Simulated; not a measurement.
**BrHNSi (SMILES [N]=[SiH]Br) (doublet): density, localisation and related maps**

Input

```
crystal:
  periodic: [false, false, false]
  atoms:
    - symbol: Br
      position_ang: [1.298055, 2.224340, -0.214743]
    - symbol: "N"
      position_ang: [-1.660651, 1.654303, 1.445678]
    - symbol: Si
      position_ang: [-0.893585, 2.115746, 0.063292]
    - symbol: H
      position_ang: [-1.617885, 2.514773, -1.164732]
basis:
  gaussian:
    orbitals: def2-TZVPD
magnetization:
  spin_polarized: true
  initial_magnetization: 1
hamiltonian:
  xc: pbe0
output: {forces: true, orbitals: {seedname: orbitals}}
```

Command:

```sh
dft run input.yaml --threads 1 --pin off --max-ram 2610MiB --events-out events.jsonl --progress --plain --runs-dir runs
```

Geometry: B3LYP/6-31G*.

Level of theory: isolated molecule in a Gaussian basis; Kohn-Sham density functional theory, functional PBE0.

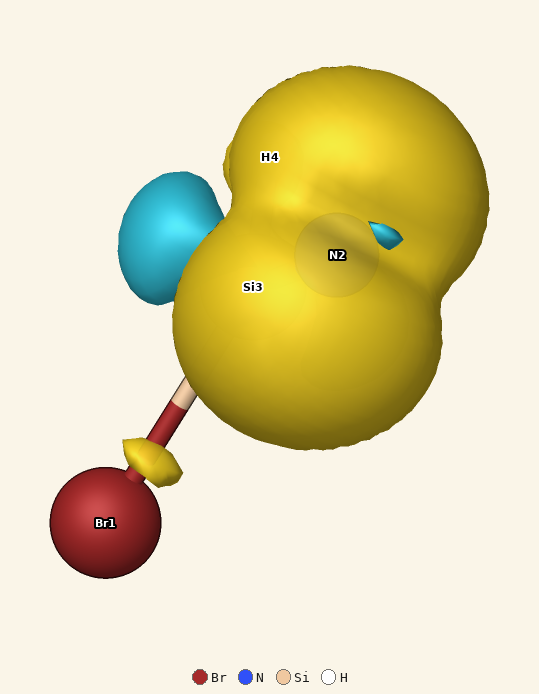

Figure 1. Isosurfaces of the spin density at +0.02 (yellow) and −0.02 e/Å³ (cyan), seen at an oblique angle.

> Where is the unpaired spin?

The unpaired spin (1 electron) lies mostly on N2 (about 0.9), in electrons by Hirshfeld's partition.

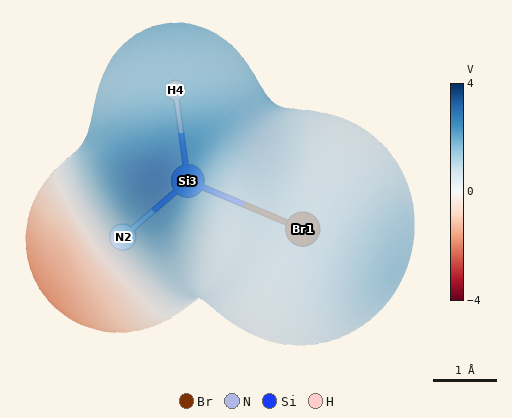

Figure 2. The molecular electrostatic potential painted on the density surface at 0.004 e/bohr³, seen at a tilt; the colour scale runs from red (negative) to blue (positive).

> Where is the surface potential most negative and most positive?

The most negative region (about −1.9 V) lies over N2, the most positive (about +3.1 V) over Si3. Br1 shows a σ-hole: about +1.4 V at the tip opposite its bond, against about +0.4 V on its flanks. N2 is a likely acceptor of a hydrogen bond.

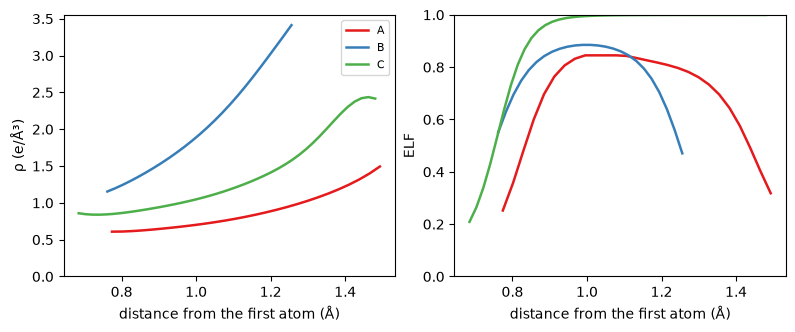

Figure 3. Electron density and electron localisation function along straight lines between neighbouring atoms. The curves leave out the atomic cores.

> Which curve belongs to which contact (Si–Br, Si–H and Si–N)? The first atom named is at distance zero.

Curve A: Si–Br (2.21 Å): ρ is about 0.78 e/Å³ halfway; the ELF peaks at about 0.85 between the atoms (a shared but strongly polarised pair). Curve B: Si–N (1.65 Å): ρ at the midpoint is about 1.3 e/Å³; the ELF peaks at about 0.90 between the atoms; a short, strongly polar bond. Curve C: Si–H (1.48 Å): ρ at the midpoint is about 0.84 e/Å³; the ELF climbs to about 1 towards the hydrogen, as it does in any bond to H.

Time and hardware: the run behind this (4 atoms in its input) took 14 s on one thread of Arm Neoverse V1. The host was shared, and the program was a development build.
